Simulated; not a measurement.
**Molecular dynamics, with input and output: C₂H₆FNSi (part 1 of 3)**

The run: molecular dynamics of C₂H₆FNSi. Method and program: UKS PBE0-D4/STO-3G.

It belongs to a series of runs on one base structure; here: dynamics from the last frame of an earlier run. Figures and captions count atoms from 1; the log counts them from 0 in places.

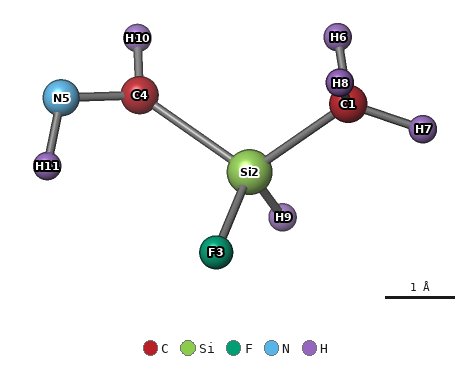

*The starting structure (ball-and-stick view, seen at a tilt; atoms are numbered from 1 in the order of the input).*

### The input
```yaml
crystal:
  periodic: [false, false, false]
  atoms:
    - { symbol: C, position_ang: [-1.246854, -0.247564, 1.115618] }
    - { symbol: Si, position_ang: [0.510706, -0.234313, 0.384736] }
    - { symbol: F, position_ang: [0.889669, -1.775253, -0.217469] }
    - { symbol: C, position_ang: [0.679316, 1.008698, -1.171101] }
    - { symbol: "N", position_ang: [0.946307, 0.789115, -2.378307] }
    - { symbol: H, position_ang: [-1.52224, 0.841838, 0.965907] }
    - { symbol: H, position_ang: [-1.449558, -0.599631, 2.201426] }
    - { symbol: H, position_ang: [-2.023383, -0.778078, 0.485057] }
    - { symbol: H, position_ang: [1.409927, 0.060413, 1.4523] }
    - { symbol: H, position_ang: [0.45373, 1.997742, -1.170882] }
    - { symbol: H, position_ang: [1.445692, -0.215355, -2.509871] }
magnetization:
  spin_polarized: true
basis:
  gaussian: { orbitals: STO-3G }
hamiltonian:
  xc: pbe0
  dispersion: d4
md:
  timestep: 0.25
  n_steps: 155
  ensemble: nvt_nose_hoover
  temperature: 300.0
  initial_velocities: maxwell_boltzmann
  seed: 864397
```

Machine: 1 thread of Intel Xeon @ 2.50GHz (Skylake/Cascade Lake), 12 GiB of memory available, shared host.

Launch command:
```bash
dft run input.yaml --threads 1 --pin off --max-ram 2048MiB --backend cpu --events-out ev --progress --plain --runs-dir out
```

### Output
```
Engine: dft, x86_64-unknown-linux-gnu
Functional definition: PBE0
  parameter a = 0.25
  parameter kappa = 0.804
  parameter beta = 0.06672455060314922
  exchange = (1 - a)*pbe_x(kappa = kappa, mu = beta*pi^2/3) + a*exact_x
  correlation = pbe_c(beta = beta)
502 factors; integrals over basis functions are off by at most 1.2e-5 eV
mean field evaluation 1: about -14066.7707 eV, gradient 2.0e1 eV
mean field evaluation 2: about -14062.8860 eV, gradient 3.5e1 eV
mean field evaluation 4: about -14069.5149 eV, gradient 1.3e0 eV
mean field evaluation 8: about -14069.4686 eV, gradient 2.6e-2 eV
mean field -14069.46859348 eV, -517.0434341820 hartree, gradient 1.4e-5 eV, S^2 0.000000; 0 other end points of the search recorded, 0 dependent functions left out
the calculation of the forces begins
reference -14069.46861061 eV, -517.0434348117 hartree; 24, 24 occupied and 11, 11 virtual orbitals, 502 factors
md step     0: t =     0.00 fs  T =   300.0 K  F+E_penalty+E_count = -14069.64200571 eV  E_kin = 0.349002 eV  conserved = -14069.29300372 eV  (26 SCF iters)
these checks for a lower state are left out or cut short: starts, cluster_reference, orbital_swaps, neighbouring_geometries, increment
502 factors; integrals over basis functions are off by at most 1.2e-5 eV
mean field evaluation 16: about -14069.4528 eV, gradient 1.8e-1 eV
mean field -14069.45311314 eV, -517.0428652901 hartree, gradient 2.1e-5 eV, S^2 0.000000; 0 other end points of the search recorded, 0 dependent functions left out
the calculation of the forces begins
reference -14069.45313029 eV, -517.0428659202 hartree; 24, 24 occupied and 11, 11 virtual orbitals, 502 factors
md step     1: t =     0.25 fs  T =   286.8 K  F+E_penalty+E_count = -14069.62650360 eV  E_kin = 0.333594 eV  conserved = -14069.29290930 eV  (25 SCF iters)
[... from here on the SCF iterations and repeated set-up lines of each step are left out, up to the last step ...]
md step     2: t =     0.50 fs  T =   296.1 K  F+E_penalty+E_count = -14069.63744969 eV  E_kin = 0.344429 eV  conserved = -14069.29302067 eV  (25 SCF iters)
md step     3: t =     0.75 fs  T =   326.5 K  F+E_penalty+E_count = -14069.67310083 eV  E_kin = 0.379784 eV  conserved = -14069.29331720 eV  (25 SCF iters)
md step     4: t =     1.00 fs  T =   374.0 K  F+E_penalty+E_count = -14069.72879099 eV  E_kin = 0.435048 eV  conserved = -14069.29374287 eV  (25 SCF iters)
md step     5: t =     1.25 fs  T =   432.9 K  F+E_penalty+E_count = -14069.79778742 eV  E_kin = 0.503564 eV  conserved = -14069.29422203 eV  (25 SCF iters)
md step     6: t =     1.50 fs  T =   496.6 K  F+E_penalty+E_count = -14069.87245258 eV  E_kin = 0.577767 eV  conserved = -14069.29467924 eV  (26 SCF iters)
md step     7: t =     1.75 fs  T =   559.0 K  F+E_penalty+E_count = -14069.94541403 eV  E_kin = 0.650341 eV  conserved = -14069.29505548 eV  (25 SCF iters)
md step     8: t =     2.00 fs  T =   614.7 K  F+E_penalty+E_count = -14070.01050163 eV  E_kin = 0.715149 eV  conserved = -14069.29531513 eV  (31 SCF iters)
md step     9: t =     2.25 fs  T =   660.0 K  F+E_penalty+E_count = -14070.06333207 eV  E_kin = 0.767818 eV  conserved = -14069.29544626 eV  (29 SCF iters)
md step    10: t =     2.50 fs  T =   692.8 K  F+E_penalty+E_count = -14070.10152951 eV  E_kin = 0.805961 eV  conserved = -14069.29545639 eV  (31 SCF iters)
md step    11: t =     2.75 fs  T =   712.7 K  F+E_penalty+E_count = -14070.12464126 eV  E_kin = 0.829104 eV  conserved = -14069.29536561 eV  (31 SCF iters)
md step    12: t =     3.00 fs  T =   720.7 K  F+E_penalty+E_count = -14070.13383916 eV  E_kin = 0.838391 eV  conserved = -14069.29520208 eV  (31 SCF iters)
md step    13: t =     3.25 fs  T =   718.8 K  F+E_penalty+E_count = -14070.13149216 eV  E_kin = 0.836159 eV  conserved = -14069.29499721 eV  (31 SCF iters)
md step    14: t =     3.50 fs  T =   709.6 K  F+E_penalty+E_count = -14070.12069162 eV  E_kin = 0.825473 eV  conserved = -14069.29477895 eV  (31 SCF iters)
md step    15: t =     3.75 fs  T =   696.0 K  F+E_penalty+E_count = -14070.10480979 eV  E_kin = 0.809685 eV  conserved = -14069.29456920 eV  (26 SCF iters)
md step    16: t =     4.00 fs  T =   680.9 K  F+E_penalty+E_count = -14070.08714854 eV  E_kin = 0.792085 eV  conserved = -14069.29438116 eV  (26 SCF iters)
md step    17: t =     4.25 fs  T =   666.8 K  F+E_penalty+E_count = -14070.07071681 eV  E_kin = 0.775679 eV  conserved = -14069.29421937 eV  (26 SCF iters)
md step    18: t =     4.50 fs  T =   655.9 K  F+E_penalty+E_count = -14070.05813537 eV  E_kin = 0.763087 eV  conserved = -14069.29408362 eV  (29 SCF iters)
md step    19: t =     4.75 fs  T =   650.3 K  F+E_penalty+E_count = -14070.05162052 eV  E_kin = 0.756530 eV  conserved = -14069.29397146 eV  (26 SCF iters)
md step    20: t =     5.00 fs  T =   651.4 K  F+E_penalty+E_count = -14070.05298589 eV  E_kin = 0.757814 eV  conserved = -14069.29388631 eV  (26 SCF iters)
md step    21: t =     5.25 fs  T =   660.4 K  F+E_penalty+E_count = -14070.06358480 eV  E_kin = 0.768285 eV  conserved = -14069.29383617 eV  (26 SCF iters)
md step    22: t =     5.50 fs  T =   678.0 K  F+E_penalty+E_count = -14070.08417873 eV  E_kin = 0.788688 eV  conserved = -14069.29383369 eV  (27 SCF iters)
md step    23: t =     5.75 fs  T =   704.0 K  F+E_penalty+E_count = -14070.11475065 eV  E_kin = 0.818991 eV  conserved = -14069.29389014 eV  (27 SCF iters)
md step    24: t =     6.00 fs  T =   737.7 K  F+E_penalty+E_count = -14070.15433858 eV  E_kin = 0.858221 eV  conserved = -14069.29401106 eV  (27 SCF iters)
md step    25: t =     6.25 fs  T =   777.4 K  F+E_penalty+E_count = -14070.20096540 eV  E_kin = 0.904403 eV  conserved = -14069.29419183 eV  (27 SCF iters)
md step    26: t =     6.50 fs  T =   820.6 K  F+E_penalty+E_count = -14070.25172079 eV  E_kin = 0.954636 eV  conserved = -14069.29441754 eV  (27 SCF iters)
md step    27: t =     6.75 fs  T =   864.2 K  F+E_penalty+E_count = -14070.30299759 eV  E_kin = 1.005329 eV  conserved = -14069.29466614 eV  (31 SCF iters)
md step    28: t =     7.00 fs  T =   904.8 K  F+E_penalty+E_count = -14070.35083888 eV  E_kin = 1.052547 eV  conserved = -14069.29491390 eV  (31 SCF iters)
md step    29: t =     7.25 fs  T =   939.0 K  F+E_penalty+E_count = -14070.39132186 eV  E_kin = 1.092388 eV  conserved = -14069.29513727 eV  (32 SCF iters)
md step    30: t =     7.50 fs  T =   963.9 K  F+E_penalty+E_count = -14070.42092223 eV  E_kin = 1.121345 eV  conserved = -14069.29531824 eV  (32 SCF iters)
md step    31: t =     7.75 fs  T =   977.0 K  F+E_penalty+E_count = -14070.43680995 eV  E_kin = 1.136606 eV  conserved = -14069.29544329 eV  (32 SCF iters)
md step    32: t =     8.00 fs  T =   976.7 K  F+E_penalty+E_count = -14070.43707456 eV  E_kin = 1.136274 eV  conserved = -14069.29550253 eV  (32 SCF iters)
md step    33: t =     8.25 fs  T =   962.4 K  F+E_penalty+E_count = -14070.42089205 eV  E_kin = 1.119542 eV  conserved = -14069.29548739 eV  (31 SCF iters)
md step    34: t =     8.50 fs  T =   934.2 K  F+E_penalty+E_count = -14070.38865590 eV  E_kin = 1.086819 eV  conserved = -14069.29539078 eV  (31 SCF iters)
md step    35: t =     8.75 fs  T =   893.8 K  F+E_penalty+E_count = -14070.34207622 eV  E_kin = 1.039831 eV  conserved = -14069.29520884 eV  (30 SCF iters)
md step    36: t =     9.00 fs  T =   843.8 K  F+E_penalty+E_count = -14070.28422353 eV  E_kin = 0.981658 eV  conserved = -14069.29494361 eV  (31 SCF iters)
md step    37: t =     9.25 fs  T =   788.0 K  F+E_penalty+E_count = -14070.21946778 eV  E_kin = 0.916665 eV  conserved = -14069.29460867 eV  (27 SCF iters)
md step    38: t =     9.50 fs  T =   730.9 K  F+E_penalty+E_count = -14070.15323960 eV  E_kin = 0.850263 eV  conserved = -14069.29423262 eV  (37 SCF iters)
md step    39: t =     9.75 fs  T =   677.7 K  F+E_penalty+E_count = -14070.09156015 eV  E_kin = 0.788430 eV  conserved = -14069.29386063 eV  (27 SCF iters)
md step    40: t =    10.00 fs  T =   633.5 K  F+E_penalty+E_count = -14070.04033291 eV  E_kin = 0.737014 eV  conserved = -14069.29354790 eV  (27 SCF iters)
md step    41: t =    10.25 fs  T =   602.5 K  F+E_penalty+E_count = -14070.00448656 eV  E_kin = 0.700884 eV  conserved = -14069.29334918 eV  (27 SCF iters)
md step    42: t =    10.50 fs  T =   587.2 K  F+E_penalty+E_count = -14069.98714037 eV  E_kin = 0.683110 eV  conserved = -14069.29330361 eV  (27 SCF iters)
md step    43: t =    10.75 fs  T =   588.3 K  F+E_penalty+E_count = -14069.98901300 eV  E_kin = 0.684388 eV  conserved = -14069.29342180 eV  (27 SCF iters)
md step    44: t =    11.00 fs  T =   604.2 K  F+E_penalty+E_count = -14070.00825982 eV  E_kin = 0.702882 eV  conserved = -14069.29368303 eV  (27 SCF iters)
md step    45: t =    11.25 fs  T =   631.4 K  F+E_penalty+E_count = -14070.04079736 eV  E_kin = 0.734545 eV  conserved = -14069.29403910 eV  (27 SCF iters)
md step    46: t =    11.50 fs  T =   665.2 K  F+E_penalty+E_count = -14070.08103727 eV  E_kin = 0.773841 eV  conserved = -14069.29442836 eV  (32 SCF iters)
md step    47: t =    11.75 fs  T =   700.3 K  F+E_penalty+E_count = -14070.12283081 eV  E_kin = 0.814675 eV  conserved = -14069.29479104 eV  (32 SCF iters)
md step    48: t =    12.00 fs  T =   731.8 K  F+E_penalty+E_count = -14070.16039772 eV  E_kin = 0.851313 eV  conserved = -14069.29508084 eV  (31 SCF iters)
md step    49: t =    12.25 fs  T =   755.7 K  F+E_penalty+E_count = -14070.18905989 eV  E_kin = 0.879105 eV  conserved = -14069.29527045 eV  (31 SCF iters)
md step    50: t =    12.50 fs  T =   769.3 K  F+E_penalty+E_count = -14070.20570293 eV  E_kin = 0.894938 eV  conserved = -14069.29536672 eV  (31 SCF iters)
md step    51: t =    12.75 fs  T =   771.4 K  F+E_penalty+E_count = -14070.20886274 eV  E_kin = 0.897381 eV  conserved = -14069.29534502 eV  (31 SCF iters)
md step    52: t =    13.00 fs  T =   762.1 K  F+E_penalty+E_count = -14070.19872730 eV  E_kin = 0.886592 eV  conserved = -14069.29524485 eV  (30 SCF iters)
md step    53: t =    13.25 fs  T =   742.7 K  F+E_penalty+E_count = -14070.17678797 eV  E_kin = 0.864055 eV  conserved = -14069.29508679 eV  (30 SCF iters)
md step    54: t =    13.50 fs  T =   715.4 K  F+E_penalty+E_count = -14070.14550625 eV  E_kin = 0.832217 eV  conserved = -14069.29489442 eV  (30 SCF iters)
md step    55: t =    13.75 fs  T =   682.6 K  F+E_penalty+E_count = -14070.10794081 eV  E_kin = 0.794126 eV  conserved = -14069.29468800 eV  (30 SCF iters)
md step    56: t =    14.00 fs  T =   647.4 K  F+E_penalty+E_count = -14070.06742681 eV  E_kin = 0.753110 eV  conserved = -14069.29448114 eV  (26 SCF iters)
md step    57: t =    14.25 fs  T =   612.5 K  F+E_penalty+E_count = -14070.02734272 eV  E_kin = 0.712542 eV  conserved = -14069.29428256 eV  (26 SCF iters)
md step    58: t =    14.50 fs  T =   580.8 K  F+E_penalty+E_count = -14069.99095525 eV  E_kin = 0.675686 eV  conserved = -14069.29409645 eV  (26 SCF iters)
md step    59: t =    14.75 fs  T =   554.9 K  F+E_penalty+E_count = -14069.96131389 eV  E_kin = 0.645580 eV  conserved = -14069.29392938 eV  (26 SCF iters)
md step    60: t =    15.00 fs  T =   537.2 K  F+E_penalty+E_count = -14069.94113081 eV  E_kin = 0.624920 eV  conserved = -14069.29379144 eV  (26 SCF iters)
md step    61: t =    15.25 fs  T =   529.4 K  F+E_penalty+E_count = -14069.93261042 eV  E_kin = 0.615888 eV  conserved = -14069.29369691 eV  (26 SCF iters)
md step    62: t =    15.50 fs  T =   532.9 K  F+E_penalty+E_count = -14069.93722369 eV  E_kin = 0.619927 eV  conserved = -14069.29366180 eV  (25 SCF iters)
md step    63: t =    15.75 fs  T =   548.0 K  F+E_penalty+E_count = -14069.95546933 eV  E_kin = 0.637510 eV  conserved = -14069.29369762 eV  (25 SCF iters)
md step    64: t =    16.00 fs  T =   574.2 K  F+E_penalty+E_count = -14069.98670124 eV  E_kin = 0.667973 eV  conserved = -14069.29380786 eV  (25 SCF iters)
md step    65: t =    16.25 fs  T =   609.9 K  F+E_penalty+E_count = -14070.02908873 eV  E_kin = 0.709482 eV  conserved = -14069.29398416 eV  (27 SCF iters)
md step    66: t =    16.50 fs  T =   652.6 K  F+E_penalty+E_count = -14070.07975096 eV  E_kin = 0.759161 eV  conserved = -14069.29420940 eV  (25 SCF iters)
md step    67: t =    16.75 fs  T =   699.2 K  F+E_penalty+E_count = -14070.13504084 eV  E_kin = 0.813377 eV  conserved = -14069.29445893 eV  (26 SCF iters)
md step    68: t =    17.00 fs  T =   746.2 K  F+E_penalty+E_count = -14070.19092852 eV  E_kin = 0.868121 eV  conserved = -14069.29470739 eV  (26 SCF iters)
md step    69: t =    17.25 fs  T =   790.3 K  F+E_penalty+E_count = -14070.24340697 eV  E_kin = 0.919403 eV  conserved = -14069.29493584 eV  (25 SCF iters)
md step    70: t =    17.50 fs  T =   828.3 K  F+E_penalty+E_count = -14070.28883804 eV  E_kin = 0.963610 eV  conserved = -14069.29512005 eV  (29 SCF iters)
md step    71: t =    17.75 fs  T =   857.7 K  F+E_penalty+E_count = -14070.32425818 eV  E_kin = 0.997794 eV  conserved = -14069.29525136 eV  (30 SCF iters)
md step    72: t =    18.00 fs  T =   876.7 K  F+E_penalty+E_count = -14070.34756965 eV  E_kin = 1.019876 eV  conserved = -14069.29532054 eV  (29 SCF iters)
md step    73: t =    18.25 fs  T =   884.3 K  F+E_penalty+E_count = -14070.35768936 eV  E_kin = 1.028792 eV  conserved = -14069.29532143 eV  (29 SCF iters)
md step    74: t =    18.50 fs  T =   880.7 K  F+E_penalty+E_count = -14070.35463711 eV  E_kin = 1.024593 eV  conserved = -14069.29523846 eV  (30 SCF iters)
md step    75: t =    18.75 fs  T =   866.9 K  F+E_penalty+E_count = -14070.33964129 eV  E_kin = 1.008499 eV  conserved = -14069.29509252 eV  (31 SCF iters)
md step    76: t =    19.00 fs  T =   844.9 K  F+E_penalty+E_count = -14070.31507518 eV  E_kin = 0.982908 eV  conserved = -14069.29487649 eV  (31 SCF iters)
md step    77: t =    19.25 fs  T =   817.7 K  F+E_penalty+E_count = -14070.28440804 eV  E_kin = 0.951284 eV  conserved = -14069.29460543 eV  (31 SCF iters)
md step    78: t =    19.50 fs  T =   789.0 K  F+E_penalty+E_count = -14070.25194530 eV  E_kin = 0.917913 eV  conserved = -14069.29430607 eV  (25 SCF iters)
md step    79: t =    19.75 fs  T =   762.9 K  F+E_penalty+E_count = -14070.22239709 eV  E_kin = 0.887469 eV  conserved = -14069.29401715 eV  (25 SCF iters)
md step    80: t =    20.00 fs  T =   743.0 K  F+E_penalty+E_count = -14070.20027307 eV  E_kin = 0.864412 eV  conserved = -14069.29378402 eV  (24 SCF iters)
md step    81: t =    20.25 fs  T =   732.6 K  F+E_penalty+E_count = -14070.18918404 eV  E_kin = 0.852301 eV  conserved = -14069.29364570 eV  (25 SCF iters)
md step    82: t =    20.50 fs  T =   733.4 K  F+E_penalty+E_count = -14070.19121620 eV  E_kin = 0.853174 eV  conserved = -14069.29363719 eV  (25 SCF iters)
md step    83: t =    20.75 fs  T =   745.4 K  F+E_penalty+E_count = -14070.20649427 eV  E_kin = 0.867138 eV  conserved = -14069.29375858 eV  (25 SCF iters)
md step    84: t =    21.00 fs  T =   767.0 K  F+E_penalty+E_count = -14070.23313474 eV  E_kin = 0.892310 eV  conserved = -14069.29398941 eV  (31 SCF iters)
md step    85: t =    21.25 fs  T =   795.2 K  F+E_penalty+E_count = -14070.26755784 eV  E_kin = 0.925137 eV  conserved = -14069.29428880 eV  (28 SCF iters)
md step    86: t =    21.50 fs  T =   826.1 K  F+E_penalty+E_count = -14070.30510372 eV  E_kin = 0.961000 eV  conserved = -14069.29460744 eV  (31 SCF iters)
md step    87: t =    21.75 fs  T =   855.3 K  F+E_penalty+E_count = -14070.34078435 eV  E_kin = 0.994952 eV  conserved = -14069.29489856 eV  (31 SCF iters)
md step    88: t =    22.00 fs  T =   878.9 K  F+E_penalty+E_count = -14070.37000012 eV  E_kin = 1.022433 eV  conserved = -14069.29512783 eV  (30 SCF iters)
md step    89: t =    22.25 fs  T =   893.8 K  F+E_penalty+E_count = -14070.38908399 eV  E_kin = 1.039805 eV  conserved = -14069.29527531 eV  (31 SCF iters)
md step    90: t =    22.50 fs  T =   898.0 K  F+E_penalty+E_count = -14070.39561912 eV  E_kin = 1.044671 eV  conserved = -14069.29533748 eV  (30 SCF iters)
md step    91: t =    22.75 fs  T =   890.5 K  F+E_penalty+E_count = -14070.38852503 eV  E_kin = 1.035964 eV  conserved = -14069.29532098 eV  (30 SCF iters)
```

Timing: the PBE0-D4/STO-3G dynamics run behind this (11 atoms in its input) took 13 min on one thread of Intel Xeon Platinum 8259CL (Skylake/Cascade Lake). The machine was shared, so the time is rough. The program was a development build.
